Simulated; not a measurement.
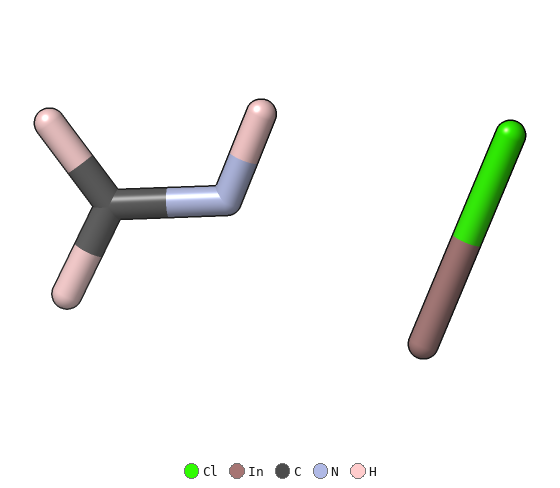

The structure as it stands in the input.

Input:

```yaml
crystal:
  periodic: [false, false, false]
  atoms:
    - {symbol: Cl, position_ang: [-0.543697, -3.009304, -0.469514]}
    - {symbol: In, position_ang: [-1.628987, -1.512845, 1.182398]}
    - {symbol: C, position_ang: [0.447045, 1.272598, -0.020961]}
    - {symbol: N, position_ang: [0.054936, 0.076245, -0.022133]}
    - {symbol: H, position_ang: [1.217600, 1.657994, -0.693494]}
    - {symbol: H, position_ang: [0.003901, 1.977150, 0.683554]}
    - {symbol: H, position_ang: [0.510403, -0.529737, -0.705650]}
basis:
  gaussian: {orbitals: def2-SVP}
hamiltonian: {xc: {name: revPBE}}
md: {timestep: 1 fs, n_steps: 30, ensemble: nve, temperature: 300, initial_velocities: maxwell_boltzmann, seed: 251}
```

Command:

```sh
dft run in.yaml --threads 2 --pin off --events-out ev --progress --plain --max-ram 4352MiB
```

What the program printed (its end):

```
mean field -20266.45793519 eV, -744.7785920197 hartree, gradient 2.0e-5 eV, S^2 0.000000; 1 other end points of the search recorded, 0 dependent functions left out
the calculation of the forces begins
reference -20266.45798356 eV, -744.7785937973 hartree; 27, 27 occupied and 60, 60 virtual orbitals, 1015 factors
md step    30: t =    30.00 fs  T =   199.7 K  F+E_penalty+E_count = -20266.45793519 eV  E_kin = 0.129041 eV  conserved = -20266.32889413 eV  (28 SCF iters)
Total energy: -20266.45798356 eV, -744.7785937973 hartree
Atom 0 at    -0.508010    -2.997398    -0.490263 Å, force    -0.020509    -0.223420    -0.086209 eV/Å
Atom 1 at    -1.637545    -1.501058     1.193304 Å, force     0.003956    -0.045144     0.025654 eV/Å
Atom 2 at     0.433551     1.224147     0.026393 Å, force     0.712110    -0.612870    -2.086533 eV/Å
Atom 3 at     0.059207    -0.000385    -0.094612 Å, force    -0.069558     0.844712     0.664163 eV/Å
Atom 4 at     1.119732     1.752887    -0.757101 Å, force    -0.743134    -0.533629     1.187646 eV/Å
Atom 5 at     0.010012     1.794422     0.847212 Å, force    -0.082924     0.609783     0.565982 eV/Å
Atom 6 at     0.423369    -0.561043    -0.875390 Å, force     0.200059    -0.039431    -0.270704 eV/Å
Dipole moment:     0.194559     1.034355     0.106403 e Å
```

The calculation finished and met its thresholds.

The run behind this (7 atoms in its input) took 44 s of wall time on 2 threads of Arm Neoverse V1. The host was shared, so the time is rough. The program was a development build.
